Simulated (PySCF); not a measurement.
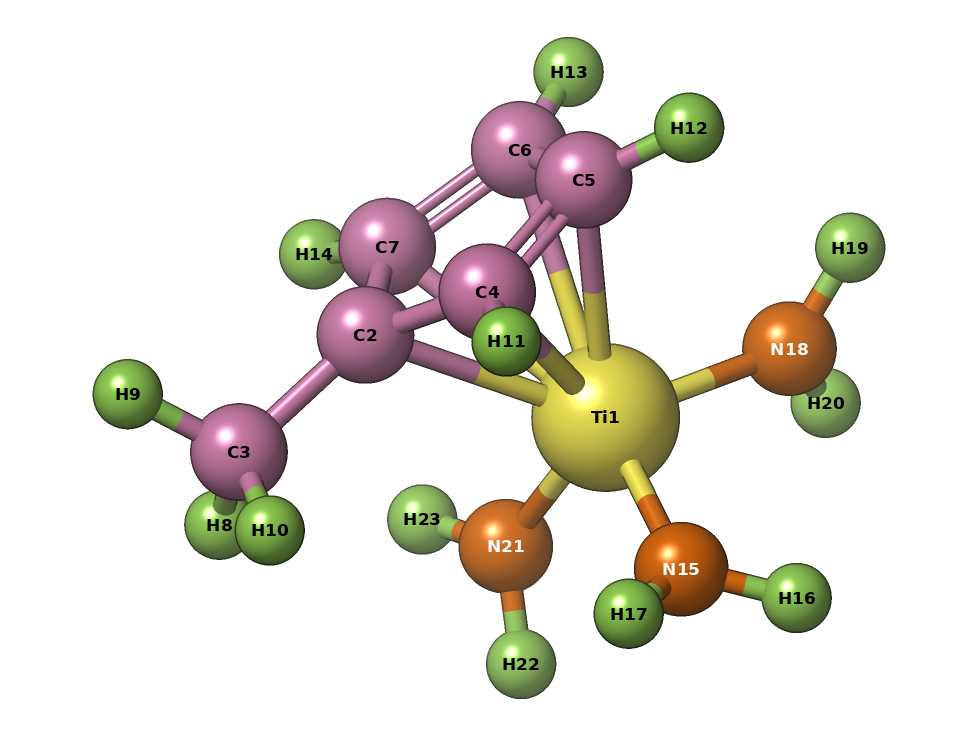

The atoms are numbered. The species is neutral and a spin singlet. The geometry was computed by an optimisation with PBE0-D3(BJ)/def2-SVP. No frequency run is at hand to confirm it as a minimum.

List the bonds and their lengths. Leave out bonds to hydrogen.

```
   bond  length (Å)
 Ti1–C2       2.385
 Ti1–C4       2.382
 Ti1–C5       2.383
 Ti1–C6       2.402
 Ti1–C7       2.379
Ti1–N15       1.890
Ti1–N18       1.888
Ti1–N21       1.894
  C2–C3       1.494
  C2–C4       1.414
  C2–C7       1.424
  C4–C5       1.418
  C5–C6       1.413
  C6–C7       1.411
```

The PBE0-D3(BJ)/def2-SVP geometry optimisation behind this (23 atoms in its input) took 2.7 min on 2 threads of AMD EPYC 9R45, with a peak memory of 1.5 GiB. The host was shared with other jobs.
